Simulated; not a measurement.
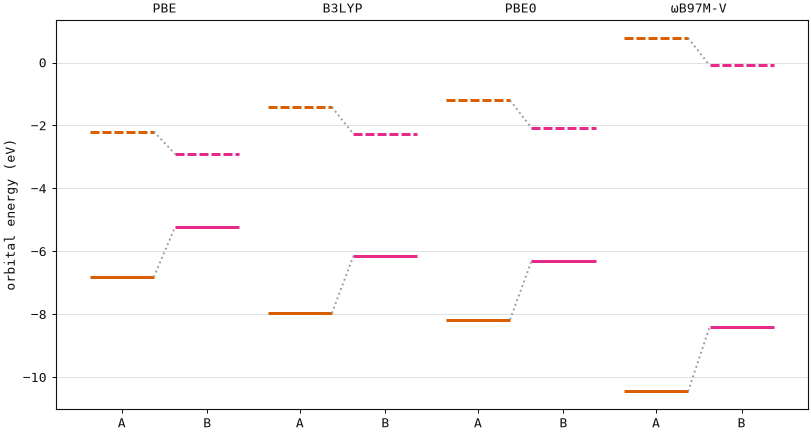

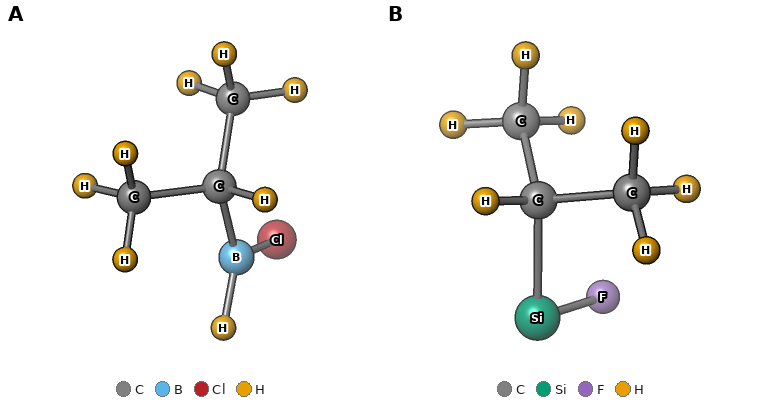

One change: A, C₃H₈BCl (SMILES CC(C)BCl), becomes B, C₃H₇FSi (SMILES CC(C)[Si]F). BHCl (bound through B) on C is replaced by SiF (bound through Si). HOMO (solid) and LUMO (dashed) computed in def2-TZVPP at PBE0-D4/def2-TZVP geometries, both minima by their frequencies, gas phase. Empty levels above zero depend strongly on the basis.

What does the change do to HOMO and LUMO?

Answer. PBE: the HOMO rises by 1.60 eV, the LUMO falls by 0.72 eV, and the separation goes from 4.62 to 2.31 eV. B3LYP: the HOMO rises by 1.81 eV, the LUMO falls by 0.85 eV, and the separation goes from 6.55 to 3.89 eV. PBE0: the HOMO rises by 1.85 eV, the LUMO falls by 0.86 eV, and the separation goes from 6.97 to 4.25 eV. ωB97M-V: the HOMO rises by 2.03 eV, the LUMO falls by 0.87 eV, and the separation goes from 11.23 to 8.33 eV.

Do the functionals agree on the effect?

Answer. They agree on the direction for both levels; the HOMO shift lies between 1.60 and 2.03 eV and the LUMO shift between −0.87 and −0.72 eV, while the separations themselves differ by up to 6.6 eV between functionals.

Caveats: one conformer of each flexible molecule.
